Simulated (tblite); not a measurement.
Frequency calculation of C₃H₁₀B₂N

- system: C₃H₁₀B₂N, multiplicity 2
- method: GFN2-xTB harmonic vibrations, gas phase (tblite 0.8.0)

It belongs to a series of runs on one base structure; here: H removed from sp3 C.

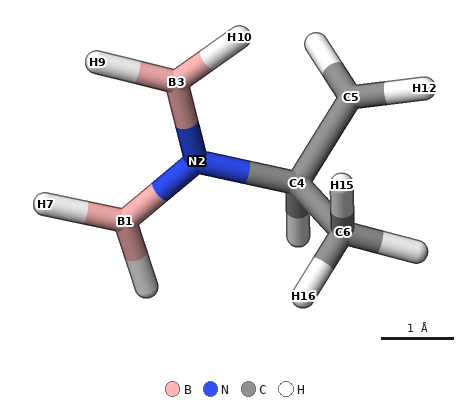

*The structure (stick view, seen at a tilt; atoms are numbered from 1 in the order of the input).*

## The input
```
{"job": {"kind": "ir", "xc": "GFN2-xTB", "basis": "xTB"}, "charge": 0, "multiplicity": 2}
B     -1.564649    -1.016032     0.984505
N     -0.832658    -0.224403     0.076930
B     -1.435133     0.728411    -0.777869
C      0.635587    -0.350948     0.030906
C      1.126259    -0.459870    -1.354978
C      1.292602     0.809099     0.789335
H     -2.726147    -0.906626     1.031515
H     -1.002398    -1.774484     1.681544
H     -2.596984     0.846392    -0.772944
H     -0.761853     1.385997    -1.476751
H      0.891008    -1.278359     0.576497
H      2.070539    -0.039736    -1.637850
H      0.546030    -0.985868    -2.087062
H      2.372949     0.688220     0.798402
H      1.045324     1.753535     0.311011
H      0.931927     0.833616     1.815400
```

The first line tells a small driver script what to run in tblite; the rest is the geometry in Å.

Run on 1 CPU thread, shared host.

Launched with:
```bash
OMP_NUM_THREADS=1 python <driver script> task.json out
```

## Output
```
mode    cm-1     km/mol
  1      63.6      0.52
  2     108.2      1.90
  3     212.4      0.04
  4     230.1      0.16
  5     274.8      1.36
  6     297.2      1.13
  7     328.6      0.90
  8     394.3      0.78
  9     424.7     13.59
 10     432.7     20.53
 11     522.8      0.47
 12     564.9      4.62
 13     791.7      1.85
 14     853.7    272.46
 15     858.4     10.15
 16     879.9     11.82
 17     904.7      0.86
 18     930.2     25.41
 19     963.0      5.80
 20    1036.9      4.76
 21    1108.1      2.33
 22    1154.5      6.47
 23    1166.8      4.18
 24    1188.5      8.49
 25    1249.4     58.05
 26    1261.0      6.82
 27    1291.1     97.40
 28    1377.0    309.58
 29    1380.6      6.52
 30    1397.4      2.86
 31    1486.5      3.07
 32    1494.8      1.39
 33    2603.3    194.01
 34    2616.5     63.76
 35    2664.6      0.30
 36    2675.8    304.32
 37    2769.0     30.66
 38    3033.7     28.26
 39    3040.3     28.01
 40    3044.5     17.62
 41    3139.5     14.64
 42    3186.0     29.45
```

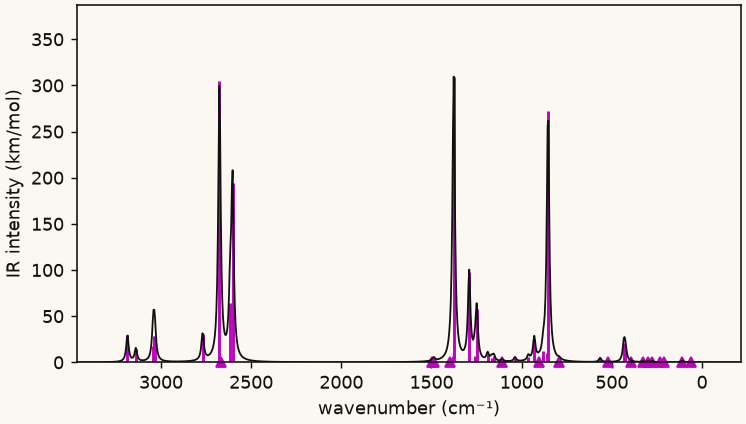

*Harmonic infrared spectrum, unscaled: sticks (degenerate modes added up, dark ones marked on the axis) with a Lorentzian envelope of 16 cm⁻¹ full width, scaled to the tallest stick.*

42 modes from 64 to 3186 cm⁻¹, none imaginary. The strongest line is at 1377 cm⁻¹ (310 km/mol).

## Results in brief

| quantity | value |
| --- | --- |
| outcome | converged |
| total energy | −459.3836 eV |
| zero-point energy | 79.2010 kcal/mol |
| peak memory | 0.18 GiB |

Timing: the GFN2-xTB harmonic vibrations run behind this (16 atoms in its input) needed 0.29 s of wall time on one thread of Arm Neoverse V2. The machine was shared, so the time is rough.
